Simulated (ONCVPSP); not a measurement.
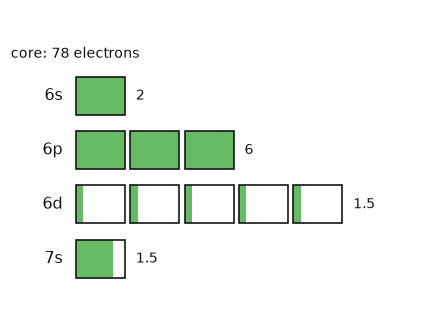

*The valence shells of the reference configuration: a box for each of the 2l + 1 orbitals, shaded by the share of the shell that is filled, with the electron count at the right.*

Ac: pseudopotential generation

- system: actinium (Ac, Z = 89), core [Xe] 4f14 5d10, reference valence 6s2 6p6 6d1.5 7s1.5, valence charge 11.
- method: ONCV potential, PBE, scalar-relativistic, made with ONCVPSP 4.0.1

**Key numbers**

- outcome: generated, with a spurious state above the valence levels
- cutoffs needed: 5.0 Ha and 15 Ha (the cutoffs at which the residual kinetic energy of the hardest occupied pseudo-wave falls to 1 and 0.1 mHa per electron); the channels without a valence shell are harder: f needs 30 Ha for 1 mHa
- ghost test: no bound ghost flagged; GHOST(+) flagged for s at 72.4 eV
- largest excitation error: +166 meV (all-electron minus pseudo) for 6s2 6p6 6d1 7s0 7p2, out of 4 test configurations
- rms error of d²Exc/dni dnj: 4.18 mHa without and 0.57 mHa with the model core
- clearest signs, in the scattering phases, of states that the all-electron atom lacks: s near 2.7 Ha
- range over which the phases arctan(r R′/R) at the test radius agree within 0.05 rad (a looser test near the poles than one of phase shifts): s: up to about 2.1 Ha; p: up to about 0.1 Ha; d: over the whole range computed; f: between about -0.0 and 0.2 Ha
- hardware: 1 CPU thread, shared host
- wall time: 6.4 s

**Remarks**

The scattering phases show an s state near 2.7 Ha, 2.8 Ha above the channel's reference energy, that the all-electron atom lacks; it spoils states at that energy.

**The input**
```
# ATOM AND REFERENCE CONFIGURATION
# atsym  z   nc   nv     iexc    psfile
  Ac 89.00   13    4        4      upf
#
#   n    l    f
    1    0    2.00
    2    0    2.00
    2    1    6.00
    3    0    2.00
    3    1    6.00
    3    2   10.00
    4    0    2.00
    4    1    6.00
    4    2   10.00
    4    3   14.00
    5    0    2.00
    5    1    6.00
    5    2   10.00
    6    0    2.00
    6    1    6.00
    6    2    1.50
    7    0    1.50
#
# PSEUDOPOTENTIAL AND OPTIMIZATION
# lmax
    3
#
#   l,   rc,      ep,       ncon, nbas, qcut
    0    2.90    0.00    5    9    3.50
    1    2.95    0.00    4    9    3.90
    2    4.00    0.00    4    9    4.60
    3    3.15    0.02    3    8    3.50
#
# LOCAL POTENTIAL
# lloc, lpopt,  rc(5),   dvloc0
    4    5    2.40    0.00
#
# VANDERBILT-KLEINMAN-BYLANDER PROJECTORs
# l, nproj, debl
    0    2    2.10
    1    1    1.50
    2    3    2.70
    3    1    1.10
#
# MODEL CORE CHARGE
# icmod, fcfact, rcfact
    2    0.15    0.90
#
# LOG DERIVATIVE ANALYSIS
# epsh1, epsh2, depsh
   -3.00    5.00    0.02
#
# OUTPUT GRID
# rlmax, drl
    6.00    0.01
#
# TEST CONFIGURATIONS
# ncnf
    4
# nvcnf
#   n    l    f
    4
    6    0    2.00
    6    1    6.00
    6    2    1.00
    7    0    2.00
#
    4
    6    0    2.00
    6    1    6.00
    6    2    1.00
    7    0    1.00
#
    4
    6    0    2.00
    6    1    6.00
    6    2    1.00
    7    0    0.00
#
    5
    6    0    2.00
    6    1    6.00
    6    2    1.00
    7    0    0.00
    7    1    2.00
#
```

Run as:
```bash
oncvpsp.x < Ac.dat > Ac.out
```

**Output (extracts)**
```
ONCVPSP  (Optimized Norm-Conservinng Vanderbilt PSeudopotential)
scalar-relativistic version 4.0.1

#   n    l    f        energy (Ha)
    1    0    2.00    -3.9367443E+03
    2    0    2.00    -7.2673051E+02
    2    1    6.00    -6.0994681E+02
    3    0    2.00    -1.8121093E+02
    3    1    6.00    -1.4852237E+02
    3    2   10.00    -1.1879488E+02
    4    0    2.00    -4.5015330E+01
    4    1    6.00    -3.4329226E+01
    4    2   10.00    -2.3108367E+01
    4    3   14.00    -1.1036778E+01
    5    0    2.00    -9.6412555E+00
    5    1    6.00    -6.4201263E+00
    5    2   10.00    -2.9285987E+00
    6    0    2.00    -1.4757058E+00
    6    1    6.00    -7.2543184E-01
    6    2    1.50    -7.4748485E-02
    7    0    1.50    -1.3905748E-01

Reference configufation results
  iterations    24
  all-electron total energy (Ha)   -2.57038451D+04

Begin loop to  construct optimized pseudo wave functions
and semi-local pseudopoentials for all angular momenta

Calculating optimized projector #   1

 for l=   0

    Fraction of norm inside rc  0.982972
    Optimizing pswf for qcut=   3.49 a_B^-1,  ecut=   6.11 Ha
    Residual kinetic energy error=  2.84D-04 Ha

    Energy error per electron        Cutoff
         Ha          eV             Ha
         0.01000     0.27211        1.90
         0.00100     0.02721        4.99
         0.00010     0.00272       15.03
         0.00001     0.00027       26.85

Calculating optimized projector #   2

 for l=   0

    Fraction of norm inside rc  0.132332
    Optimizing pswf for qcut=   3.49 a_B^-1,  ecut=   6.11 Ha
    Residual kinetic energy error=  3.43D-04 Ha

    Energy error per electron        Cutoff
         Ha          eV             Ha
         0.01000     0.27211        1.73
         0.00100     0.02721        5.01
         0.00010     0.00272       10.79
         0.00001     0.00027       30.26

Calculating optimized projector #   1

 for l=   1

    Fraction of norm inside rc  0.916217
    Optimizing pswf for qcut=   3.90 a_B^-1,  ecut=   7.61 Ha
    Residual kinetic energy error=  5.74D-06 Ha

    Energy error per electron        Cutoff
         Ha          eV             Ha
         0.01000     0.27211        2.98
         0.00100     0.02721        3.83
         0.00010     0.00272        4.80
         0.00001     0.00027        6.88

   Wellstate for l =  2  n = 10
     eigenvalue =   2.6253
     asymptotic potential =   3.1253
     half-point radius =  6.5812

   Wellstate for l =  2  n = 12
     eigenvalue =   5.3253
     asymptotic potential =   5.8253
     half-point radius =  6.3170

Calculating optimized projector #   1

 for l=   2

    Fraction of norm inside rc  0.666718
    Optimizing pswf for qcut=   4.60 a_B^-1,  ecut=  10.58 Ha
    Residual kinetic energy error=  2.93D-10 Ha

    Energy error per electron        Cutoff
         Ha          eV             Ha
         0.01000     0.27211        2.75
         0.00100     0.02721        4.07
         0.00010     0.00272        5.27
         0.00001     0.00027        6.40

Calculating optimized projector #   2

 for l=   2

    Fraction of norm inside rc  0.216858
    Optimizing pswf for qcut=   4.60 a_B^-1,  ecut=  10.58 Ha
    Residual kinetic energy error=  2.32D-06 Ha

    Energy error per electron        Cutoff
         Ha          eV             Ha
         0.01000     0.27211        4.89
         0.00100     0.02721        6.64
         0.00010     0.00272        8.18
         0.00001     0.00027        9.46

Calculating optimized projector #   3

 for l=   2

    Fraction of norm inside rc  0.172753
    Optimizing pswf for qcut=   4.60 a_B^-1,  ecut=  10.58 Ha
    Residual kinetic energy error=  1.90D-04 Ha

    Energy error per electron        Cutoff
         Ha          eV             Ha
         0.01000     0.27211        8.12
         0.00100     0.02721        9.38
         0.00010     0.00272       14.61
         0.00001     0.00027       25.25

   Wellstate for l =  3  n =  5
     eigenvalue =   0.0200
     asymptotic potential =   0.5200
     half-point radius =  6.4707

Calculating optimized projector #   1

 for l=   3

    Fraction of norm inside rc  0.883242
    Optimizing pswf for qcut=   3.51 a_B^-1,  ecut=   6.15 Ha
    Residual kinetic energy error=  1.64D-02 Ha

    Energy error per electron        Cutoff
         Ha          eV             Ha
         0.01000     0.27211        7.73
         0.00100     0.02721       29.97
         0.00010     0.00272       59.12

Construct Vanderbilt / Kleinmman-Bylander projectors

B matrix Hermiticity error, ll=   0
   1   2    1.0851E-04

  Orthonormal projector coefficients  3.1580E+00  6.5486E-01

B matrix Hermiticity error, ll=   2
   1   2   -9.1705E-05
   1   3   -2.1362E-04
   2   3   -1.2555E-04

  Orthonormal projector coefficients  2.5341E+00  9.2872E-01  1.2617E-01

Model core correction analysis
  based on d2Exc/dn_idn_j

d2excae - all-electron derivatives

   -2.393283D-02   -1.899612D-02   -4.557392D-03   -1.524091D-03
   -1.899606D-02   -2.068643D-02   -9.185010D-03   -3.140853D-03
   -4.557210D-03   -9.184836D-03   -1.632415D-02   -1.644566D-02
   -1.523763D-03   -3.139793D-03   -1.644249D-02   -2.260345D-02

d2excps - pseudofunction derivatives with no core correction

   -3.846149D-02   -2.424387D-02   -5.543749D-03   -3.105640D-03
   -2.424489D-02   -2.295128D-02   -9.595123D-03   -3.699209D-03
   -5.543728D-03   -9.594915D-03   -1.627397D-02   -1.652376D-02
   -3.106330D-03   -3.698148D-03   -1.652060D-02   -2.280043D-02

rms 2nd derivative error    4.177814E-03

amplitude prefactor, scale prefactor
    6.4196    1.2172

d2excps - pseudofunction derivatives with core correction

   -2.257678D-02   -1.796019D-02   -5.018177D-03   -1.619730D-03
   -1.796002D-02   -1.983245D-02   -9.382927D-03   -3.197616D-03
   -5.018015D-03   -9.382735D-03   -1.631032D-02   -1.648305D-02
   -1.619391D-03   -3.196533D-03   -1.647989D-02   -2.264588D-02

rms 2nd derivative error    5.726688E-04

Pseudoatom total energy  -30.268271

Diagnostic tests using Vanderbilt-Kleinman-Bylander pseudopotentials
  1 or more projectors used as specified by nproj input data

   l    rcore       rmatch      e in        delta e   norm test  slope test

   0   2.9009457   2.9890247  -1.4757058   0.0000006   1.0001106   1.0001008
   0   2.9009457   2.9890247  -0.1390575   0.0000004   1.0000196   1.0000160

   1   2.9534767   3.0431506  -0.7254318  -0.0000001   0.9999989   0.9999999

   2   4.0071035   4.1287678  -0.0747485  -0.0000000   0.9999886   0.9999908
   2   4.0071035   4.1287678   2.6252515   0.0000301   1.0001226   1.0001226
   2   4.0071035   4.1287678   5.3252515   0.0000994   1.0000602   1.0000602

   3   3.1543605   3.2501338   0.0200000  -0.0002253   0.9992529   0.9992529

 Testing for bound ghosts
   n   l    E NL Schr. Eq   E Basis Diag.   E Cutoff

   1   0       -1.475705       -1.475705     41.84
   2   0       -0.139057       -0.133151     41.84

   2   1       -0.725432       -0.725431     34.89

   3   2       -0.074748       -0.074482     34.51

 Testing for highly-localized positive-energy ghosts
       l    <radius>/rc     E Basis Diag.   E Cutoff

       0        0.928805        2.662449     41.84  WARNING - GHOST(+)

Test configuration 0

   n   l     f        eae           eps        diff
   1   0  2.0000-3936.74431956
   2   0  2.0000 -726.73051259
   2   1  6.0000 -609.94680784
   3   0  2.0000 -181.21092750
   3   1  6.0000 -148.52236559
   3   2 10.0000 -118.79488178
   4   0  2.0000  -45.01532967
   4   1  6.0000  -34.32922573
   4   2 10.0000  -23.10836722
   4   3 14.0000  -11.03677835
   5   0  2.0000   -9.64125546
   5   1  6.0000   -6.42012630
   5   2 10.0000   -2.92859872
   6   0  2.0000   -1.47570584   -1.47570529    5.56D-07
   6   1  6.0000   -0.72543184   -0.72543199   -1.46D-07
   6   2  1.5000   -0.07474848   -0.07474849   -8.59D-09
   7   0  1.5000   -0.13905748   -0.13905705    4.27D-07

    Total energies and differences
      AE_ref= -2.57038451D+04  AE_tst= -2.57038451D+04  dif=  0.00D+00
      PS_ref= -3.02682706D+01  PS_tst= -3.02682706D+01  dif= -7.46D-14
      PSP excitation error=  7.46D-14

Test configuration 1

   n   l     f        eae           eps        diff
   1   0  2.0000-3936.75964276
   2   0  2.0000 -726.74668647
   2   1  6.0000 -609.96296862
   3   0  2.0000 -181.22699204
   3   1  6.0000 -148.53842503
   3   2 10.0000 -118.81100840
   4   0  2.0000  -45.03128508
   4   1  6.0000  -34.34518221
   4   2 10.0000  -23.12434158
   4   3 14.0000  -11.05274549
   5   0  2.0000   -9.65715540
   5   1  6.0000   -6.43603385
   5   2 10.0000   -2.94468589
   6   0  2.0000   -1.49158693   -1.49016650    1.42D-03
   6   1  6.0000   -0.73944880   -0.73931281    1.36D-04
   6   2  1.0000   -0.08277037   -0.08300145   -2.31D-04
   7   0  2.0000   -0.14497874   -0.14486500    1.14D-04

    Total energies and differences
      AE_ref= -2.57038451D+04  AE_tst= -2.57038766D+04  dif= -3.16D-02
      PS_ref= -3.02682706D+01  PS_tst= -3.02998289D+01  dif= -3.16D-02
      PSP excitation error= -1.96D-05

Test configuration 2

   n   l     f        eae           eps        diff
   1   0  2.0000-3936.97444227
   2   0  2.0000 -726.96091656
   2   1  6.0000 -610.17719622
   3   0  2.0000 -181.44124361
   3   1  6.0000 -148.75267554
   3   2 10.0000 -119.02522792
   4   0  2.0000  -45.24551349
   4   1  6.0000  -34.55939204
   4   2 10.0000  -23.33852785
   4   3 14.0000  -11.26693063
   5   0  2.0000   -9.87109469
   5   1  6.0000   -6.64983989
   5   2 10.0000   -3.15813610
   6   0  2.0000   -1.70407783   -1.70367338    4.04D-04
   6   1  6.0000   -0.95085297   -0.95068549    1.67D-04
   6   2  1.0000   -0.27369279   -0.27372573   -3.29D-05
   7   0  1.0000   -0.31870128   -0.31866544    3.58D-05

    Total energies and differences
      AE_ref= -2.57038451D+04  AE_tst= -2.57036466D+04  dif=  1.98D-01
      PS_ref= -3.02682706D+01  PS_tst= -3.00698098D+01  dif=  1.98D-01
      PSP excitation error= -4.45D-06

Test configuration 3

   n   l     f        eae           eps        diff
   1   0  2.0000-3937.22573634
   2   0  2.0000 -727.21147405
   2   1  6.0000 -610.42774363
   3   0  2.0000 -181.69177052
   3   1  6.0000 -149.00319744
   3   2 10.0000 -119.27572272
   4   0  2.0000  -45.49592035
   4   1  6.0000  -34.80975974
   4   2 10.0000  -23.58885545
   4   3 14.0000  -11.51725124
   5   0  2.0000  -10.12084807
   5   1  6.0000   -6.89931924
   5   2 10.0000   -3.40697541
   6   0  2.0000   -1.95050922   -1.95145481   -9.46D-04
   6   1  6.0000   -1.19388860   -1.19360995    2.79D-04
   6   2  1.0000   -0.49092224   -0.49056056    3.62D-04

    Total energies and differences
      AE_ref= -2.57038451D+04  AE_tst= -2.57032332D+04  dif=  6.12D-01
      PS_ref= -3.02682706D+01  PS_tst= -2.96562450D+01  dif=  6.12D-01
      PSP excitation error= -1.45D-04

Test configuration 4

   n   l     f        eae           eps        diff
   1   0  2.0000-3936.85436001
   2   0  2.0000 -726.84102813
   2   1  6.0000 -610.05724867
   3   0  2.0000 -181.32156988
   3   1  6.0000 -148.63299458
   3   2 10.0000 -118.90555041
   4   0  2.0000  -45.12591747
   4   1  6.0000  -34.43978888
   4   2 10.0000  -23.21892311
   4   3 14.0000  -11.14733510
   5   0  2.0000   -9.75150482
   5   1  6.0000   -6.53016317
   5   2 10.0000   -3.03834499
   6   0  2.0000   -1.58458003   -1.57561353    8.97D-03
   6   1  6.0000   -0.82965696   -0.82154882    8.11D-03
   6   2  1.0000   -0.14790074   -0.14304532    4.86D-03
   7   1  2.0000   -0.08318981   -0.08366276   -4.73D-04

    Total energies and differences
      AE_ref= -2.57038451D+04  AE_tst= -2.57036626D+04  dif=  1.82D-01
      PS_ref= -3.02682706D+01  PS_tst= -3.00919247D+01  dif=  1.76D-01
      PSP excitation error=  6.09D-03
```

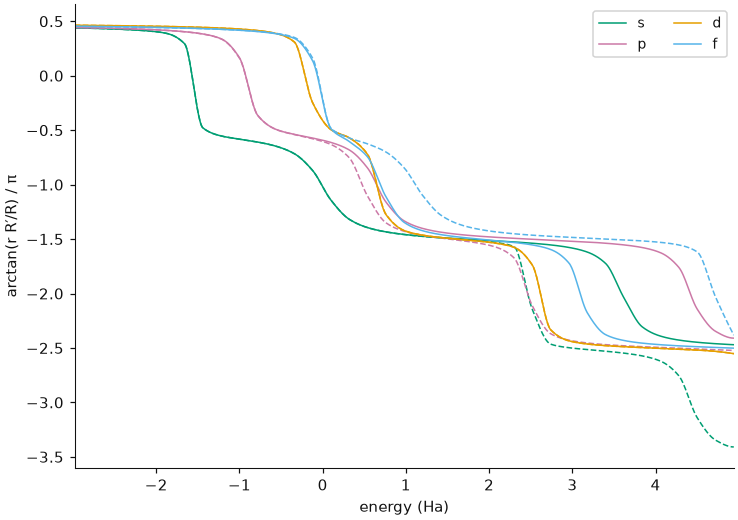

*Unwrapped phase arctan(r R′/R) in units of π against energy, all-electron (solid) and pseudo (dashed); the pseudo phase is matched to the all-electron one at the reference energy. Here R(r) is the radial function. A near-vertical step is a level narrower than the spacing of the points behind the curves.*

- Range over which the phases agree within 0.05 rad: s: up to about 2.1 Ha; p: up to about 0.1 Ha; d: over the whole range drawn; f: between about -0.0 and 0.2 Ha.
- First channel to depart above its reference energy: the f channel: its phase error passes 0.05 rad 0.2 Ha above its reference energy, against 0.8 Ha for p.
- Ghost states: Going away from the reference energies, the phases part by more than π/2 in: s at about 2.5 Ha (above its reference energy, pseudo phase lower, at the flagged ghost); p at about 2.5 Ha (above its reference energy, pseudo phase lower); f at about 0.9 Ha (above its reference energy, pseudo phase higher). Such a step is either a state that only one of the two atoms has or an ordinary level shifted in energy. The separate test gives: no bound ghost flagged; GHOST(+) flagged for s at 72.4 eV.

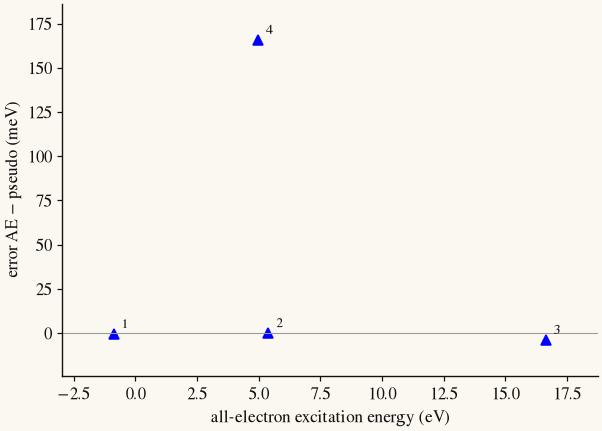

*Errors, all-electron minus pseudo, of the energies of valence configurations relative to the unpolarised reference 6s2 6p6 6d1.5 7s1.5. Points: 1 = 6s2 6p6 6d1 7s2; 2 = 6s2 6p6 6d1 7s1; 3 = 6s2 6p6 6d1 7s0; 4 = 6s2 6p6 6d1 7s0 7p2.*

- Worst configuration: 6s2 6p6 6d1 7s0 7p2 (neutral): the error is +166 meV on an all-electron energy of +4.96 eV relative to the reference, or 3.3 %.
- Configurations within 10 meV and within 50 meV: 3 and 3 of 4.
- Errors in meV: 6s2 6p6 6d1 7s2: -0.5; 6s2 6p6 6d1 7s1: -0.1; 6s2 6p6 6d1 7s0: -3.9; 6s2 6p6 6d1 7s0 7p2: +166.

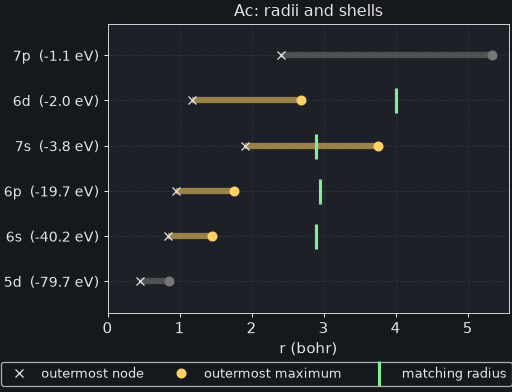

*Outer shells of the all-electron reference atom: each bar runs from the outermost node (or the nucleus) to the outermost maximum of u(r); the tick is the radius chosen for the pseudo-wave. Shells without a tick have no pseudo-wave of their own. Levels, nodes and maxima are from ld1.x, scalar-relativistic.*

- Radii against the shells: 6s: 2.90 bohr, outside the maximum; 6p: 2.95 bohr, outside the maximum; 7s: 2.90 bohr, between node and maximum; 6d: 4.00 bohr, outside the maximum.

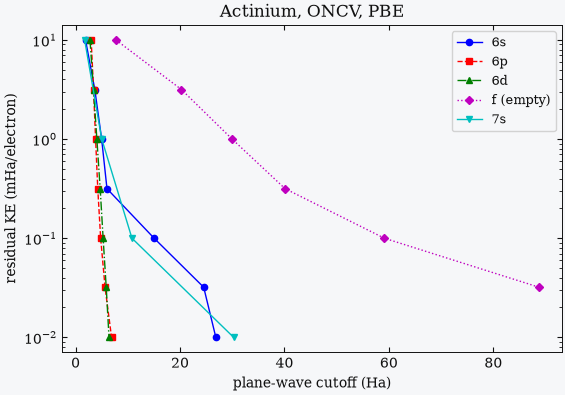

*Residual kinetic energy of the pseudo-waves (the first of each channel, and further valence shells) beyond the plane-wave cutoff, as the generator prints it.*

- Cutoffs for 1 mHa per electron: f (empty): 30 Ha; 7s: 5.0 Ha; 6s: 5.0 Ha; 6d: 4.1 Ha; 6p: 3.8 Ha.
- Hardest wave at 1 mHa per electron: f (empty), with rc = 3.15 bohr and qcut = 3.5 1/bohr. The optimisation minimises, but can't always remove, the kinetic energy above qcut²/2 = 6.1 Ha, and a larger rc would as a rule soften the wave at some cost in transferability.
- Cutoffs for the occupied states: 5.0 Ha for 1 mHa and 15 Ha for 0.1 mHa per electron. The first is set by 7s.
